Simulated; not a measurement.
# CsHfI3 (built on the sites of a database entry of CsSnBr3): phonon inputs changed

Aim: a phonon run on CsHfI3 (built on the sites of a database entry of CsSnBr3) at the usual settings, then tests of other inputs against it.

Program: an electronic-structure code. Level of theory: DFT PBE, scalar-relativistic, plane waves, norm-conserving pseudopotentials. Results are calculated unless marked as measured.

The structure was built from a prototype and need not be the compound's stable phase.

## 1. The structure

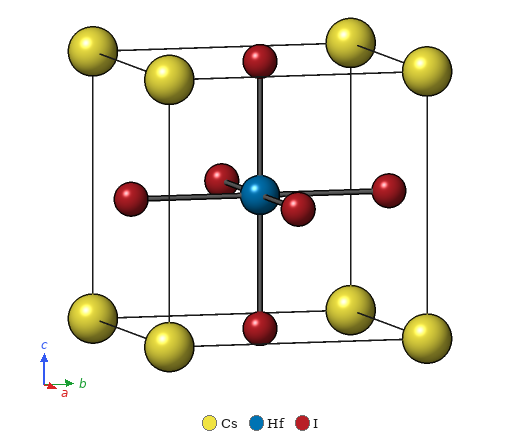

Start, viewed slightly off an axis; caesium yellow, hafnium blue, iodine red. Some periodic images of atoms are drawn too.

## 2. Linear response at the zone centre

The cell comes from relaxations at this level that are not shown. The zone centre comes first: it holds the modes that light can see, as far as symmetry allows. No field response is asked, since the mesh shows no gap.

File input.yaml:

```yaml
crystal:
  lattice:
    - [5.8448919929, 0.0, 0.0]
    - [0.0, 5.8448919929, 0.0]
    - [0.0, 0.0, 5.8448919929]
  atoms:
    - { symbol: Cs, position: [0.0, 0.0, 0.0] }
    - { symbol: Hf, position: [0.5, 0.5, 0.5] }
    - { symbol: I, position: [0.5, 0.0, 0.5] }
    - { symbol: I, position: [0.5, 0.5, 0.0] }
    - { symbol: I, position: [0.0, 0.5, 0.5] }
kpoints:
  mp_grid: { grid: [6, 6, 6] }
hamiltonian:
  xc: pbe
  pseudopotentials: { kind: nc }
scf:
  occupations: { method: methfessel_paxton, width: 0.2 }
output:
  eigenvalues: true
phonons:
  method: dfpt
```

The run is started by

```bash
$ dft run input.yaml --threads 8 --pin off --max-ram 14336MiB --backend cpu --events-out ev --progress --plain --runs-dir out
```

Numbers of over 12 decimals in the logs are rounded to 6 here.

Log:

```text
zone centre: on kpoints.mp_grid the ground state, and the responses unless they are solved on pairs of k-points, stand on 64 of the mesh's 216 k-points, reduced under 8 symmetry operations, with k and −k counted as one. Each operation leaves every solved displacement unchanged or reverses it
Engine: dft, aarch64-unknown-linux-gnu
Pseudopotentials: kind: nc
Pseudopotential: Cs, nc, valence charge 9, recommended cutoff 680.284656 eV (normal), Cs.nc.paw
Pseudopotential: Hf, nc, valence charge 26, recommended cutoff 1143 eV (normal), Hf.nc.paw
Pseudopotential: I, nc, valence charge 7, recommended cutoff 952.398519 eV (normal), I.nc.paw
Functional definition: PBE
  parameter kappa = 0.804
  parameter beta = 0.066725
  exchange = pbe_x(kappa = kappa, mu = beta*pi^2/3)
  correlation = pbe_c(beta = beta)
Crystal: 5 atoms, lattice volume = 199.678 Å³
Basis set: ecut = 1143 eV, 17461 PW (Γ), exchange–correlation on 144×144×144 points (8 copies of the dense FFT grid, shifted against one another)
Bands: 34, of which v1, the nominal top of the filled ones, is band 28 counted from 1 (27 counted from 0)
Symmetry: 48 space group operations
k-points: 64 of 216 (irreducible under 8 space group operations)
Non-local potential: Cs, projectors of the file, l = 0: 2, l = 1: 2, l = 2: 2, l = 3: 2
Non-local potential: Hf, projectors of the file, l = 0: 2, l = 1: 2, l = 2: 2, l = 3: 2
Non-local potential: I, projectors of the file, l = 0: 2, l = 1: 2, l = 2: 2, l = 3: 2
Initial density: superposition of atomic densities (chi_scale 0.1, normalization cell, long waves kept (reshape's long-wave potential 0.00 eV rms))
Initial wavefunctions: pseudopotential atomic-orbital guess
Functional: x = pbe(κ = 0.804, μ = 0.219515), c = pbe(β = 0.066725)
SCF iter   1: F=—  HF=-8938.879703 eV  |F-HF|=—  |Δ(HF+E_count)|=         —  Δρ=5.93e-2  dr2=1.81e1  ethr=3.10e-3  ⟨swp⟩=8.0  Hψ=9991  notcnv=0
preconditioner: auto → Kerker (q_TF=auto, 2.207 Å⁻¹)  [metal: Δε(μ)=0.048 eV  Ē_g=11.067 eV  σ=0.200 eV  W_gap=0.20  n_scr=32 (ndim 8)  ℏωp=17.8 eV  f_vac=0.005  D(μ)=6.65/eV (n_scr^D=56)]
SCF iter   2: F=—  HF=-8935.290043 eV  |F-HF|=—  |Δ(HF+E_count)|=    3.59e0  S|Δr|=    0.00e0  Δρ=1.43e-2  dr2=1.07e0  ethr=3.10e-3  ⟨swp⟩=10.4  Hψ=19084  notcnv=0
automatic band count: the SCF goes on with 40 bands, as 34 were too few: they end inside the smearing window of the response
SCF iter   3: F=—  HF=-8935.009810 eV  |F-HF|=—  |Δ(HF+E_count)|=   2.80e-1  S|Δr|=    0.00e0  Δρ=5.81e-3  dr2=1.97e-1  ethr=1.91e-3  ⟨swp⟩=2.9  Hψ=3556  notcnv=0  defer=30
SCF iter   4: F=—  HF=-8934.953986 eV  |F-HF|=—  |Δ(HF+E_count)|=   5.58e-2  S|Δr|=    0.00e0  Δρ=2.92e-3  dr2=3.88e-2  ethr=3.52e-4  ⟨swp⟩=2.9  Hψ=4879  notcnv=0  defer=30
SCF iter   5: F=—  HF=-8934.950166 eV  |F-HF|=—  |Δ(HF+E_count)|=   3.82e-3  S|Δr|=    0.00e0  Δρ=7.34e-4  dr2=2.75e-3  ethr=6.94e-5  ⟨swp⟩=2.2  Hψ=4145  notcnv=0  defer=171
SCF iter   6: F=—  HF=-8934.951028 eV  |F-HF|=—  |Δ(HF+E_count)|=   8.61e-4  S|Δr|=    0.00e0  Δρ=2.49e-4  dr2=1.02e-4  ethr=4.92e-6  ⟨swp⟩=2.2  Hψ=3616  notcnv=0  defer=171
SCF iter   7: F=—  HF=-8934.951151 eV  |F-HF|=—  |Δ(HF+E_count)|=   1.24e-4  S|Δr|=    0.00e0  Δρ=1.03e-4  dr2=2.08e-5  ethr=1.82e-7  ⟨swp⟩=2.0  Hψ=4253  notcnv=0  defer=171
SCF iter   8: F=—  HF=-8934.951186 eV  |F-HF|=—  |Δ(HF+E_count)|=   3.44e-5  S|Δr|=    0.00e0  Δρ=2.32e-5  dr2=1.72e-6  ethr=3.71e-8  ⟨swp⟩=2.0  Hψ=4220  notcnv=0  defer=171
SCF iter   9: F=—  HF=-8934.951470 eV  |F-HF|=—  |Δ(HF+E_count)|=   2.85e-4  S|Δr|=    0.00e0  Δρ=6.73e-6  dr2=3.66e-7  ethr=3.07e-9  ⟨swp⟩=2.1  Hψ=3456  notcnv=0  defer=171
SCF iter  10: F=—  HF=-8934.951470 eV  |F-HF|=—  |Δ(HF+E_count)|=   2.73e-8  S|Δr|=    0.00e0  Δρ=3.04e-6  dr2=5.92e-8  ethr=6.53e-10  ⟨swp⟩=2.5  Hψ=3714  notcnv=0  defer=171
SCF iter  11: F=—  HF=-8934.951470 eV  |F-HF|=—  |Δ(HF+E_count)|=   5.59e-8  S|Δr|=    0.00e0  Δρ=1.09e-6  dr2=3.72e-9  ethr=1.06e-10  ⟨swp⟩=2.0  Hψ=3877  notcnv=0  defer=171
SCF iter  12: F=—  HF=-8934.951470 eV  |F-HF|=—  |Δ(HF+E_count)|=   4.97e-9  S|Δr|=    0.00e0  Δρ=3.06e-7  dr2=1.72e-10  ethr=6.64e-12  ⟨swp⟩=2.1  Hψ=4057  notcnv=0  defer=171
SCF iter  13: F=-8934.951470 eV  HF=-8934.951470 eV  |F-HF|=1.09e-11  |Δ(HF+E_count)|=  2.33e-10  S|Δr|=    0.00e0  Δρ=5.99e-8  dr2=7.18e-12  ethr=1.00e-12  ⟨swp⟩=17.3  Hψ=20253  notcnv=0
SCF 1 converged in 13 iterations: F = -8934.951470 eV  dr2 = 7.18e-12
DFPT response loops at Γ: preconditioner auto → Kerker (q_TF=auto, 2.207 Å⁻¹) (partly filled bands, converged f_vac=0.036); β = 1.00, the filter's whole step (`scf.mixing.beta` (0.50) is not read by the response loops under this deck's `scf.mixing.preconditioner`; to damp them name `kerker` or `kerker_dos`, under which they read `scf.mixing.beta`, and type it under 1.00, their step now; both keys bind the ground state too); Broyden in place of MSR1
SCF converged after 13 iterations
Stability not checked: this state was not tested for a lower state beside it, because cold or Methfessel-Paxton smearing, or corrected tetrahedra, fill the levels in a way that the test cannot read (fill_not_monotonic; see scf.lower_state_search)
Free energy (F): -8934.951470 eV
Harris-Foulkes:  -8934.951470 eV  (|F-HF|=1.09e-11)
Internal energy: -8934.933106 eV  (E = F + TS)
E sigma→0 (E₀):  -8934.946879 eV
Entropy (-TS):   -0.018365 eV (-3.673 meV/atom)
Fermi energy:    8.191953 eV
--- Per-component energies (eV) ---
  E_band       = -343.330419
  E_kinetic    = 4190.197338
  E_local      = -10249.358163  (includes V_loc(G=0)·N_el)
  E_nonlocal   = -1033.187173
  E_hartree    = 3927.465869
  E_xc         = -1536.999879
  E_vxc        = -1105.914086  (∫ρ·V_xc dr)
  E_ewald      = -4233.051098
  E_smearing   = -0.018365  (= −TS)
  E_closure    = -0.000000  (closes the sum)
  Σ components = -8934.951470   (vs F -8934.951470, Δ=0.00e0)
--- Band table (eV; the first three rows and the last of 64) ---
  k-point 0: bands = [... 24 lower, 4.6069, 4.6069, 4.6069, 7.1662, 7.1662, 7.1662, 7.6961, 8.6377, ... 8 higher]
  k-point 1: bands = [... 24 lower, 4.1535, 4.5058, 4.5058, 7.1868, 7.5214, 7.5214, 7.9993, 8.6484, ... 8 higher]
  k-point 2: bands = [... 24 lower, 3.9118, 4.3894, 4.3894, 7.2296, 8.1402, 8.2303, 8.2303, 8.6620, ... 8 higher]
  k-point 63: bands = [... 24 lower, 4.9473, 4.9473, 4.9473, 9.1924, 9.1924, 9.1924, 9.6923, 9.9715, ... 8 higher]
--- Phonons (Γ-DFPT): 4 representative perturbations + reference, on 64 of 216 k-points (Σ response iterations 13) ---
  k mesh reduced under 8 symmetry operations, with k and −k counted as one. Each operation leaves every solved displacement unchanged or reverses it
  ASR residual: 1.688e-4 → 0.000e0 eV/Å²; symmetrization residual: 1.135e-4 eV/Å²
  ASR residual per site (eV/Å²): 1.48e-4 1.69e-4 1.55e-4 1.55e-4 1.55e-4
  Γ frequencies (cm⁻¹): 0.00 0.00 0.00 31.45 31.45 31.45 40.41 40.41 40.41 55.49 55.49 55.49 141.90 141.90 141.90
  non-analytic LO–TO correction: not included (Born effective charges unavailable; polar crystals: no LO–TO splitting at Γ)
```

Wall time 2.8 min (8 threads of Arm Neoverse V1, shared host); peak memory 8.1 GiB; 21 min of CPU time.

Numbers from this step:

```yaml
volume_per_atom: 39.94 Å³
gap_on_the_k_mesh: 0 eV
sum_rule_residual_before_enforcement: 1.69e-4 eV/Å²
point_group: m-3m
highest_optical_mode_at_the_zone_centre_no_lo_to_term: 141.9 cm⁻¹
lowest_optical_zone_centre_mode: 31.45 cm⁻¹
```

Patterns of degenerate modes are one choice out of their space. The modes at Γ (shares of kinetic energy by element, %):

```
mode  frequency (cm⁻¹)  symmetry  Cs %  Hf %  I %
   1               0.0  acoustic    19    26   55
   2               0.0  acoustic    19    26   55
   3               0.0  acoustic    19    26   55
   4              31.4       T1u    70    19   10
   5              31.4       T1u    70    19   10
   6              31.4       T1u    70    19   10
   7              40.4       T2u     0     0  100
   8              40.4       T2u     0     0  100
   9              40.4       T2u     0     0  100
  10              55.5       T1u    10    22   68
  11              55.5       T1u    10    22   68
  12              55.5       T1u    10    22   68
  13             141.9       T1u     0    33   67
  14             141.9       T1u     0    33   67
  15             141.9       T1u     0    33   67
```

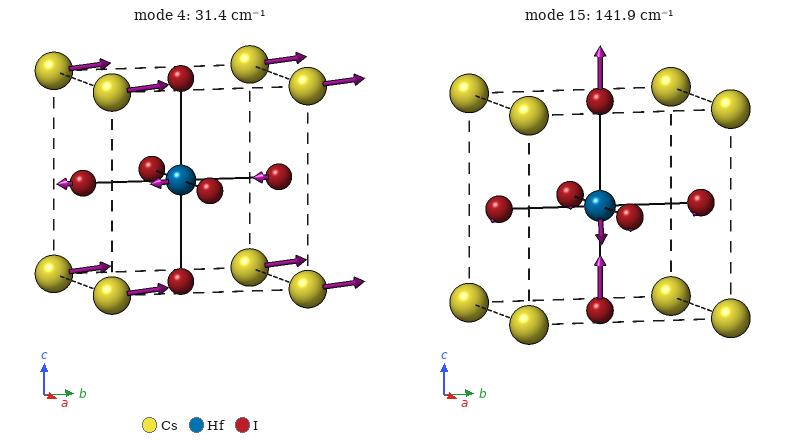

Displacement patterns of modes 4 and 15 at Γ; arrows are exaggerated. Some periodic images of atoms are drawn too.

Before it was imposed, the acoustic sum rule was missed by 1.7e-4 eV/Å². Small misses are needed for a sound result but don't prove that mesh and cutoff are converged. The lowest optical mode is real, 31.4 cm⁻¹.

## 3. The dispersion

Stability and thermal properties need the whole zone. Linear response on a 2×2×2 q mesh gives force constants as far as a supercell of that size would.

Changes to input.yaml since step 2:

```diff
@@ -22 +22,8 @@
   method: dfpt
+  qmesh: [2, 2, 2]
+  temperatures: { t_max: 1000, t_step: 50 }
+  qpath:
+    path:
+      - [[0.0, 0.0, 0.0], [0.0, 0.5, 0.0], [0.5, 0.5, 0.0], [0.0, 0.0, 0.0], [0.5, 0.5, 0.5], [0.0, 0.5, 0.0]]
+      - [[0.5, 0.5, 0.5], [0.5, 0.5, 0.0]]
+    npoints: 10
```

Log:

```text
[...]
Crystal: 5 atoms, lattice volume = 199.678 Å³
Basis set: ecut = 1143 eV, 17461 PW (Γ), exchange–correlation on 144×144×144 points (8 copies of the dense FFT grid, shifted against one another)
Bands: 34, of which v1, the nominal top of the filled ones, is band 28 counted from 1 (27 counted from 0)
Symmetry: 48 space group operations
k-points: 20 of 216
[...]
SCF iter   1: F=—  HF=-8938.879462 eV  |F-HF|=—  |Δ(HF+E_count)|=         —  Δρ=5.93e-2  dr2=1.81e1  ethr=3.10e-3  ⟨swp⟩=8.2  Hψ=3133  notcnv=0
[...]
SCF iter  13: F=-8934.951470 eV  HF=-8934.951470 eV  |F-HF|=3.64e-12  |Δ(HF+E_count)|=  2.15e-10  S|Δr|=    0.00e0  Δρ=5.62e-8  dr2=6.32e-12  ethr=1.00e-12  ⟨swp⟩=18.1  Hψ=6128  notcnv=0
SCF 1 converged in 13 iterations: F = -8934.951470 eV  dr2 = 6.32e-12
[...]
iter 1 solved again at ethr=6.08e-7 eV; its pass at ethr=3.10e-3 eV (dr2=3.40e-4 eV) is discarded
SCF iter   1: F=—  HF=-8934.951183 eV  |F-HF|=—  |Δ(HF+E_count)|=         —  Δρ=3.60e-6  dr2=1.95e-8  ethr=6.08e-7  ⟨swp⟩=4.9  Hψ=5521  notcnv=0
eigensolver tolerance schedule: the retry pair's looser diagonalisation over-reported the residual by 17412.54 of it (diagonalisation noise at an unbounded share of the residual, at the tolerance the schedule requests for it); recorded, not acted on — ethr = c·dr2/N_el stays at c = 1.0e-1
[...]
SCF iter   2: F=—  HF=-8934.951470 eV  |F-HF|=—  |Δ(HF+E_count)|=   2.88e-4  S|Δr|=    0.00e0  Δρ=3.96e-6  dr2=2.80e-8  ethr=3.49e-11  ⟨swp⟩=5.2  Hψ=2607  notcnv=0
[...]
SCF iter  10: F=-8934.951470 eV  HF=-8934.951470 eV  |F-HF|=1.82e-12  |Δ(HF+E_count)|=  7.82e-11  S|Δr|=    0.00e0  Δρ=3.13e-8  dr2=1.36e-12  ethr=1.00e-12  ⟨swp⟩=4.2  Hψ=2669  notcnv=0
SCF 2 converged in 10 iterations: F = -8934.951470 eV  dr2 = 1.36e-12
phonons: the bands overlap, so this run is a metal and interpolates without the dipole-dipole term. If the crystal is really an insulator or semiconductor, its LO-TO splitting is missing
NSCF: frozen V_eff on 20 k-points
WARN: eigensolver did not converge (k=0): 1 band(s) unlocked after 2 eigensolves, warm-restarted (20 sweeps on the last) at ethr=1.31e-12 eV (storage-precision floor; scheduled 1.00e-12 eV) (lowest unlocked band 39, counted from 0; max residual 7.18e-6 eV among the unlocked bands, 7.18e-6 eV over every band; other slots of this pass that fall short are told together in one closing line; warning suppressed until the next SCF loop or pass starts)
WARN: eigensolver did not converge in 3 slots of this pass, the one above among them; of largest residual over every band (k=1): 1 band(s) unlocked (lowest unlocked band 39, counted from 0; max residual 7.55e-5 eV among the unlocked bands, 7.55e-5 eV over every band); of lowest unlocked band (k=0): band 39
[...]
DFPT response loops at q = (0, 0, 0) (fractional): preconditioner auto → Kerker (q_TF=auto, 2.207 Å⁻¹) (partly filled bands, converged f_vac=0.036); β = 1.00, the filter's whole step (`scf.mixing.beta` (0.50) is not read by the response loops under this deck's `scf.mixing.preconditioner`; to damp them name `kerker` or `kerker_dos`, under which they read `scf.mixing.beta`, and type it under 1.00, their step now; both keys bind the ground state too); Broyden in place of MSR1
[...]
SCF converged after 13 iterations
[...]
Free energy (F): -8934.951470 eV
[...]
Internal energy: -8934.933106 eV  (E = F + TS)
E sigma→0 (E₀):  -8934.946879 eV
Entropy (-TS):   -0.018365 eV (-3.673 meV/atom)
Fermi energy:    8.191953 eV
[...]
--- Band table (eV; the first three rows and the last of 20) ---
  k-point 0: bands = [... 24 lower, 4.6069, 4.6069, 4.6069, 7.1662, 7.1662, 7.1662, 7.6961, 8.6377, ... 8 higher]
  k-point 1: bands = [... 24 lower, 4.1535, 4.5058, 4.5058, 7.1868, 7.5214, 7.5214, 7.9993, 8.6484, ... 8 higher]
  k-point 2: bands = [... 24 lower, 3.9118, 4.3894, 4.3894, 7.2296, 8.1402, 8.2303, 8.2303, 8.6620, ... 8 higher]
  k-point 19: bands = [... 24 lower, 4.9473, 4.9473, 4.9473, 9.1924, 9.1924, 9.1924, 9.6923, 9.9715, ... 8 higher]
--- Phonons (Γ-DFPT): 4 representative perturbations + reference (Σ response iterations 10) ---
  ASR residual: 3.914e-4 → 0.000e0 eV/Å²; symmetrization residual: 3.480e-4 eV/Å²
  ASR residual per site (eV/Å²): 1.66e-4 9.82e-7 3.91e-4 3.91e-4 3.91e-4
[...]
--- Phonons (arbitrary-q DFPT): 4 irreducible q on the 2×2×2 mesh ---
  q = [0.0000, 0.0000, 0.0000] (star 1, of the zone-centre solve; hermiticity 1.10e-4, symmetrization 3.94e-14): 0.00 0.00 0.00 31.47 31.47 31.47 40.41 40.41 40.41 55.50 55.50 55.50 141.90 141.90 141.90
  q = [0.0000, 0.0000, -0.5000] (star 3, 9 solved perturbations in 504 linear systems a pass and spin channel, the states on 64 of 216 k-point pairs; hermiticity 1.52e-6, symmetrization 7.34e-12, the responses' own estimated error 6.9e-4 eV/Å²): 27.92 27.92 28.22 28.22 39.15 42.50 48.91 48.91 50.61 50.82 50.82 57.07 130.23 136.50 136.50
[...]
sum rule: each row above includes the acoustic sum rule's correction from the zone centre's row sums; it moved no ω² by more than (0.92 cm⁻¹)²
  mesh force constants: q→R imaginary residual 8.77e-19; ASR residual 3.914e-4 → 0.000e0 eV/Å²; symmetrization residual 7.994e-15 eV/Å²
  interpolated dispersion: 62 rows × 15 modes
  density of states and harmonic sums: on the 12×12×12 q-mesh, interpolated from the force constants of a 2×2×2 supercell (no non-analytic term)
  largest difference from the sums on the solved wave vectors: F 9.67e-2 eV, S 1.29e-4 and C_V 3.22e-5 eV/K
  zero-point energy: 0.056173 eV/cell   skipped modes (ω ≤ 0): 3   left out of the sums: 1.16e-4 of the cell's modes: C_V's classical limit lies that fraction below 3 k_B per atom; for a crystal, a wire or a layer, F and S can be off by more, and a phonons.interpolated_qmesh denser along its periods is the remedy for the sampling
```

The job ended after 17 min (8 threads; peak memory 5.9 GiB; 2.1 h of CPU time).

Numbers from this step:

| Property | Result |
| --- | --- |
| sum-rule residual before enforcement | 3.91e-4 eV/Å² |
| lowest frequency on the path | 0 cm⁻¹ |
| highest frequency on the path or at a solved wavevector | 142.5 cm⁻¹ |
| mean frequency | 60.4 cm⁻¹ |
| Debye temperature (second moment) | 133 K |
| logarithmic mean frequency | 51.1 cm⁻¹ |
| lowest optical zone-centre mode | 31.47 cm⁻¹ |
| lowest mode on the q mesh (acoustic modes at Γ apart) | 17.18 cm⁻¹ |
| zero-point energy per atom | 11.23 meV |
| heat capacity at 300 K | 24.7 J/(mol atoms K) |
| vibrational entropy at 300 K | 60.15 J/(mol atoms K) |
| edges of the widest gap between branches, on path and mesh | 67.2, 127 cm⁻¹ |

Frequencies (cm⁻¹) solved at each irreducible wavevector; negative means imaginary. Frequencies by wavevector, by row:

```
q in reciprocal lattice units  star  mode 1  mode 2  mode 3  mode 4  mode 13  mode 14  mode 15
                        0 0 0     1       0       0       0    31.5    141.9    141.9    141.9
                     0 0 -0.5     3    27.9    27.9    28.2    28.2    130.2    136.5    136.5
                  0 -0.5 -0.5     3    18.1    32.3    33.5    33.5      127    130.8    136.7
               -0.5 -0.5 -0.5     1    17.2    17.2    17.2    31.1    128.7    128.7    142.5
```

Symmetry leaves 4 wavevectors to solve. The lowest mode among them, the acoustic zeros apart, lies at q = (-0.5, -0.5, -0.5) and is real, 17.2 cm⁻¹.

(Part 1 of 2 ends here.)

[Logs are printed without paths, hosts, clocks, repeated set-up lines and the standing remarks that a program may print on its own settings, such as how far it seeks lower states.]

[Hosts, paths, dates, database ids (printed as entryN), source tags and the programs' standing remarks are cut or masked in the printed files.]
